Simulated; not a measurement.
# CH$_{4}$AlFO···HCl: what the fields show

Input

```
crystal:
  periodic: [false, false, false]
  atoms:
    - { symbol: Al, position_ang: [-0.3609, -0.0252, -0.2056] }
    - { symbol: F, position_ang: [0.7463, 0.8149, -1.7973] }
    - { symbol: C, position_ang: [0.8416, -0.8761, 1.1049] }
    - { symbol: O, position_ang: [-1.7841, -0.4704, -0.869] }
    - { symbol: H, position_ang: [0.3581, 1.7867, -1.214] }
    - { symbol: Cl, position_ang: [-0.4441, 2.5539, 0.1397] }
    - { symbol: H, position_ang: [0.3991, -0.8929, 2.1017] }
    - { symbol: H, position_ang: [1.0823, -1.905, 0.8399] }
    - { symbol: H, position_ang: [1.7788, -0.3212, 1.1707] }
    - { symbol: H, position_ang: [-2.6172, -0.6647, -1.271] }
basis:
  gaussian: { orbitals: def2-SVP }
hamiltonian:
  xc: pbe
  dispersion: d4
relax:
  f_tol: 0.15
  max_steps: 25
  restrain:
    - { distance: [0, 5], at: 3.53, k: 30.0 }
    - { distance: [4, 1], at: 2.18, k: 30.0 }
    - { distance: [0, 1], at: 1.78, k: 30.0 }
    - { distance: [4, 5], at: 1.33, k: 30.0 }
output:
  orbitals: {}
```

Run with:

```sh
dft run input.yaml --threads 2 --pin off --max-ram 3072MiB --backend cpu --events-out ev --progress --plain --runs-dir out
```

The fields are those of the run's last geometry, not of the input's.

Not at a stationary point (largest force 1.1 eV/Å).

Method: RKS PBE-D4/def2-SVP.

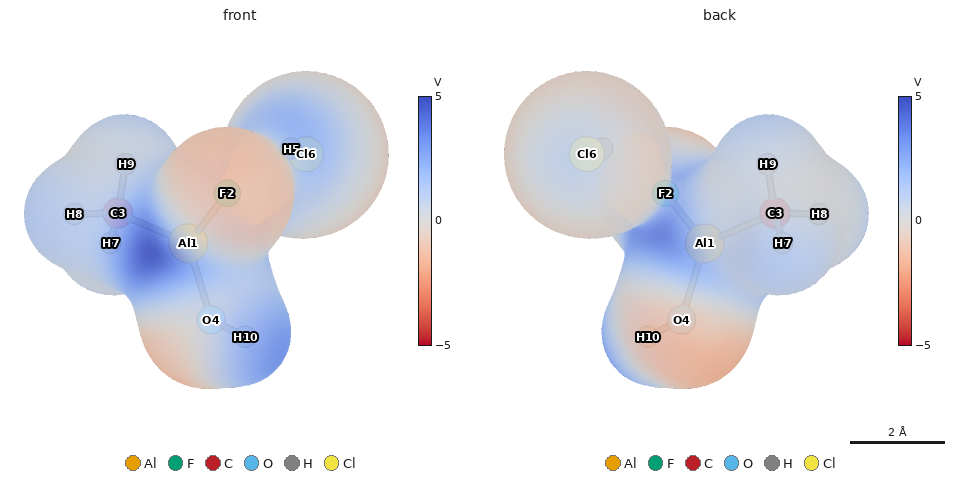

Figure 1. The electrostatic potential painted on the density surface at 0.004 e/bohr³, seen from the front and from behind; the colour scale runs from red (negative) to blue (positive).

Question: Where is the surface potential most negative and most positive?

Answer: The most negative region (about −1.6 V) lies over O4, the most positive (about +4.4 V) over Al1. Cl6 shows a σ-hole: about +0.7 V at the tip opposite its bond, against about −0.3 V on its flanks. O4 is a likely acceptor of a hydrogen bond.

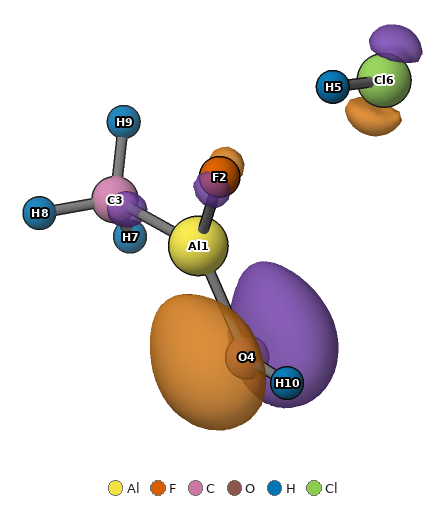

Figure 2. The HOMO at ±0.15 Å⁻³ᐟ² (orange and purple are the two phases), seen at a tilt.

Question: What is the character of this orbital?

Answer: By Hirshfeld shares it lies mainly on O4 (about 75 %); largely a lone pair of O4. Its energy is −7.36 eV.

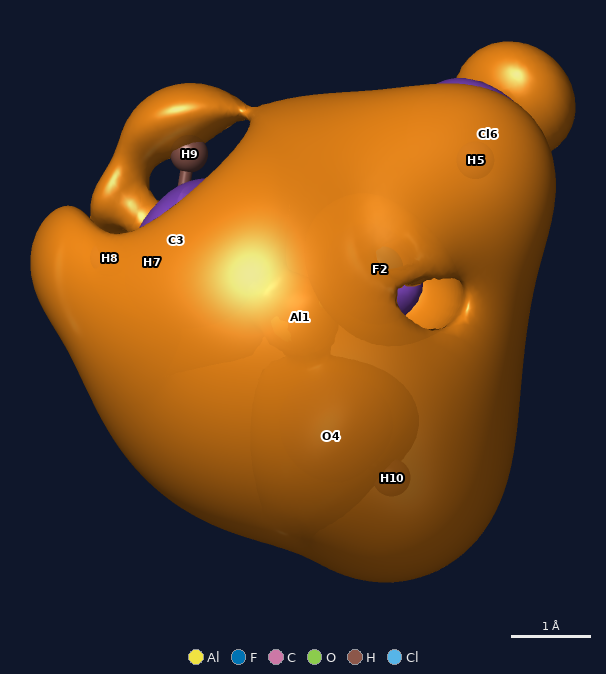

Figure 3. One frontier orbital at ±0.05 Å⁻³ᐟ² (orange and purple are the two phases), seen across its widest extent.

Question: Which orbital is it: HOMO or LUMO?

Answer: The LUMO, at −1.01 eV. Its weight (Hirshfeld) is mainly on Al1 (about 45 %), C3 (about 10 %), O4 (about 10 %), F2 (about 10 %), Cl6 (about 5 %) and H10 (about 5 %).

Time and hardware: a run of the PBE-D4/def2-SVP relaxation behind this (10 atoms in its input) took 20 s of wall time on 2 threads of Arm Neoverse V2, with a peak memory of 0.18 GiB. The host was shared with other jobs. The program was a development build.
